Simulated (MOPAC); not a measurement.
# C3H3OP (SMILES c1cpco1) at 3 levels

Aim: a comparison of 3 runs (PM3, PM6, PM7) of C3H3OP. 

The calculation is run with MOPAC 23.2.5.

8 further runs of the same task are left out: 2 that didn't finish, 6 set aside as unsound or not needed.

## Step 1: Starting point

The species is C3H3OP (8 atoms), meant as a singlet with charge 0. As SMILES, `c1cpco1`. The coordinates come from a GFN2-xTB relaxation.

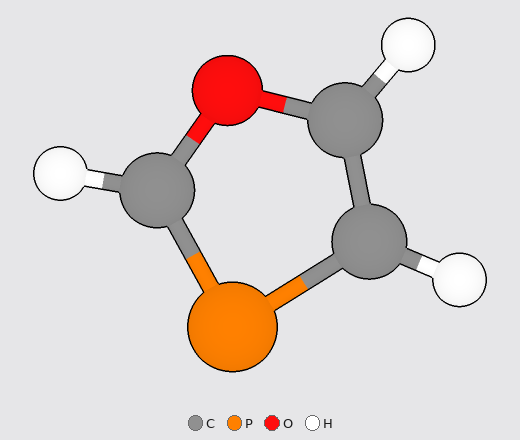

Viewed from a chosen angle; carbon grey, phosphorus orange, oxygen red, hydrogen white.

## Step 2: Energy and forces at PM3 (run 1)

Input file job.mop:

```
DISP BONDS GRADIENTS 1SCF PM3 AUX(PRECISION=6) T=10M THREADS=1
C3H3OP gradient

C     -0.295160 +1     0.733880 +1     0.572330 +1
C      0.980940 +1     0.277950 +1     0.522210 +1
P      1.122010 +1    -1.055530 +1    -0.629550 +1
C     -0.550190 +1    -0.860730 +1    -0.921550 +1
O     -1.157060 +1     0.108010 +1    -0.226660 +1
H     -0.702650 +1     1.530450 +1     1.169390 +1
H      1.788000 +1     0.678770 +1     1.105320 +1
H     -1.185890 +1    -1.412790 +1    -1.591500 +1
```

On the command line:

```
$ mopac job.mop
```

job.out:

```text
MOPAC v23.2.5
PM3 CALCULATION RESULTS
[...]
           Empirical Formula: C3 H3 O P  =     8 atoms
      MOLECULAR POINT GROUP   :   Cs
[...]
     SCF FIELD WAS ACHIEVED
[...]
                              SUM =         11.51220 KCAL/MOL = FINAL HEAT OF FORMATION
          TOTAL ENERGY            =       -814.58117 EV
          ELECTRONIC ENERGY       =      -2591.86619 EV
          CORE-CORE REPULSION     =       1777.28502 EV
          COSMO AREA              =        106.72 SQUARE ANGSTROMS
          COSMO VOLUME            =         94.09 CUBIC ANGSTROMS
          GRADIENT NORM           =         73.91950          =       26.13449 PER ATOM
          IONIZATION POTENTIAL    =          9.051321 EV
          HOMO LUMO ENERGIES (EV) =         -9.051 -0.514
          NO. OF FILLED LEVELS    =         13
          MOLECULAR WEIGHT        =         86.0299         POINT GROUP:  Cs
[...]
              NET ATOMIC CHARGES AND DIPOLE CONTRIBUTIONS
  ATOM NO.   TYPE          CHARGE      No. of ELECS.   s-Pop       p-Pop
    1          C          -0.039600        4.0396     1.19420     2.84540
    2          C          -0.422156        4.4222     1.25355     3.16861
    3          P           0.373358        4.6266     1.82172     2.80493
    4          C          -0.319162        4.3192     1.28852     3.03064
    5          O          -0.004493        6.0045     1.80272     4.20177
    6          H           0.143034        0.8570     0.85697
    7          H           0.133632        0.8664     0.86637
    8          H           0.135386        0.8646     0.86461
 DIPOLE           X         Y         Z       TOTAL
 POINT-CHG.     0.841    -0.711    -0.401     1.172
 HYBRID        -1.759     1.528     0.874     2.488
 SUM           -0.918     0.817     0.472     1.317
[...]
 * JOB ENDED NORMALLY *
[...]
```

It took 0.04 s on 1 thread of Arm Neoverse N1, shared host.

## Step 3: Energy and forces at PM6 (run 2)

Input file calc.mop:

```
PM6 1SCF BONDS GRADIENTS DISP AUX(PRECISION=6) THREADS=1
C3H3OP, PM6

C     -0.295160 1     0.733880 1     0.572330 1
C      0.980940 1     0.277950 1     0.522210 1
P      1.122010 1    -1.055530 1    -0.629550 1
C     -0.550190 1    -0.860730 1    -0.921550 1
O     -1.157060 1     0.108010 1    -0.226660 1
H     -0.702650 1     1.530450 1     1.169390 1
H      1.788000 1     0.678770 1     1.105320 1
H     -1.185890 1    -1.412790 1    -1.591500 1
```

On the command line:

```
$ mopac calc.mop
```

calc.out:

```text
MOPAC v23.2.5
PM6 CALCULATION RESULTS
[...]
           Empirical Formula: C3 H3 O P  =     8 atoms
      MOLECULAR POINT GROUP   :   Cs
[...]
     SCF FIELD WAS ACHIEVED
[...]
                              SUM =          4.88511 KCAL/MOL = FINAL HEAT OF FORMATION
          TOTAL ENERGY            =       -840.79822 EV
          ELECTRONIC ENERGY       =      -2654.06532 EV
          CORE-CORE REPULSION     =       1813.26710 EV
          COSMO AREA              =        106.72 SQUARE ANGSTROMS
          COSMO VOLUME            =         94.09 CUBIC ANGSTROMS
          GRADIENT NORM           =        107.41550          =       37.97711 PER ATOM
          IONIZATION POTENTIAL    =          9.367506 EV
          HOMO LUMO ENERGIES (EV) =         -9.368  0.120
          NO. OF FILLED LEVELS    =         13
          MOLECULAR WEIGHT        =         86.0299         POINT GROUP:  Cs
[...]
                             CARTESIAN COORDINATES
   1    C       -0.295160000     0.733880000     0.572330000
   2    C        0.980940000     0.277950000     0.522210000
   3    P        1.122010000    -1.055530000    -0.629550000
   4    C       -0.550190000    -0.860730000    -0.921550000
   5    O       -1.157060000     0.108010000    -0.226660000
   6    H       -0.702650000     1.530450000     1.169390000
   7    H        1.788000000     0.678770000     1.105320000
   8    H       -1.185890000    -1.412790000    -1.591500000
           Empirical Formula: C3 H3 O P  =     8 atoms
      MOLECULAR POINT GROUP   :   Cs
[...]
 DIPOLE           X         Y         Z       TOTAL
 POINT-CHG.     0.783    -0.217     0.024     0.813
 HYBRID        -1.567     1.169     0.607     2.047
 SUM           -0.783     0.953     0.630     1.385
[...]
 * JOB ENDED NORMALLY *
[...]
```

Run time: 0.04 s. Hardware: 1 thread of Arm Neoverse N1, shared host.

## Step 4: Energy and gradient at PM7 (run 3)

Input file job.mop:

```
PM7 1SCF DISP GRADIENTS BONDS AUX(PRECISION=9) THREADS=1
C3H3OP, PM7

C -0.295160 1 0.733880 1 0.572330 1
C 0.980940 1 0.277950 1 0.522210 1
P 1.122010 1 -1.055530 1 -0.629550 1
C -0.550190 1 -0.860730 1 -0.921550 1
O -1.157060 1 0.108010 1 -0.226660 1
H -0.702650 1 1.530450 1 1.169390 1
H 1.788000 1 0.678770 1 1.105320 1
H -1.185890 1 -1.412790 1 -1.591500 1
```

On the command line:

```
$ mopac job.mop
```

job.out:

```text
MOPAC v23.2.5
PM7 CALCULATION RESULTS
[...]
           Empirical Formula: C3 H3 O P  =     8 atoms
      MOLECULAR POINT GROUP   :   Cs
[...]
     SCF FIELD WAS ACHIEVED
[...]
                              SUM =          9.76243 KCAL/MOL = FINAL HEAT OF FORMATION
          TOTAL ENERGY            =       -878.19171 EV
          ELECTRONIC ENERGY       =      -2561.33902 EV
          CORE-CORE REPULSION     =       1683.14731 EV
          COSMO AREA              =        106.72 SQUARE ANGSTROMS
          COSMO VOLUME            =         94.09 CUBIC ANGSTROMS
          GRADIENT NORM           =         88.56376          =       31.31202 PER ATOM
          IONIZATION POTENTIAL    =         10.451831 EV
          HOMO LUMO ENERGIES (EV) =        -10.452 -1.965
          NO. OF FILLED LEVELS    =         13
          MOLECULAR WEIGHT        =         86.0299         POINT GROUP:  Cs
[...]
                             CARTESIAN COORDINATES
   1    C       -0.295160000     0.733880000     0.572330000
   2    C        0.980940000     0.277950000     0.522210000
   3    P        1.122010000    -1.055530000    -0.629550000
   4    C       -0.550190000    -0.860730000    -0.921550000
   5    O       -1.157060000     0.108010000    -0.226660000
   6    H       -0.702650000     1.530450000     1.169390000
   7    H        1.788000000     0.678770000     1.105320000
   8    H       -1.185890000    -1.412790000    -1.591500000
           Empirical Formula: C3 H3 O P  =     8 atoms
      MOLECULAR POINT GROUP   :   Cs
[...]
 DIPOLE           X         Y         Z       TOTAL
 POINT-CHG.    -2.680     2.476     1.463     3.931
 HYBRID        -0.071    -0.064    -0.078     0.123
 SUM           -2.751     2.412     1.385     3.911
[...]
 * JOB ENDED NORMALLY *
[...]
```

Run time: 0.04 s. Hardware: 1 thread of Arm Neoverse N1, shared host.

## Step 5: Overview of the runs

```
run  level  heat of formation (kcal/mol)  dipole moment (D)  HOMO energy (eV)  LUMO energy (eV)  wall time
  1    PM3                         11.51               1.32             -9.05             -0.51     0.04 s
  2    PM6                          4.89               1.39             -9.37              0.12     0.04 s
  3    PM7                          9.76               3.91            -10.45             -1.97     0.04 s
```

## Step 6: Results

| quantity | value |
| --- | --- |
| run 3: total energy | -32.27295 Eh |
| run 3: dipole moment | 3.91 D |
| run 3: HOMO energy | -10.45 eV |
| run 3: LUMO energy | -1.97 eV |
| run 3: HOMO–LUMO gap | 8.49 eV |
| run 3: dispersion energy | -0.82 kJ/mol |
| run 3: heat of formation at this unrelaxed shape | 9.8 kcal/mol |
| run 3: largest force on an atom | 2.076 eV/Å |

What this shows: The dipole moment (its size) runs from 1.32 D (PM3) to 3.91 D (PM7). The HOMO–LUMO gap runs from 8.49 eV (PM7) to 9.49 eV (PM6). Force-field and semi-empirical energies have zeros of their own, so their totals don't compare. All runs together took 0.12 s, the longest 0.04 s.
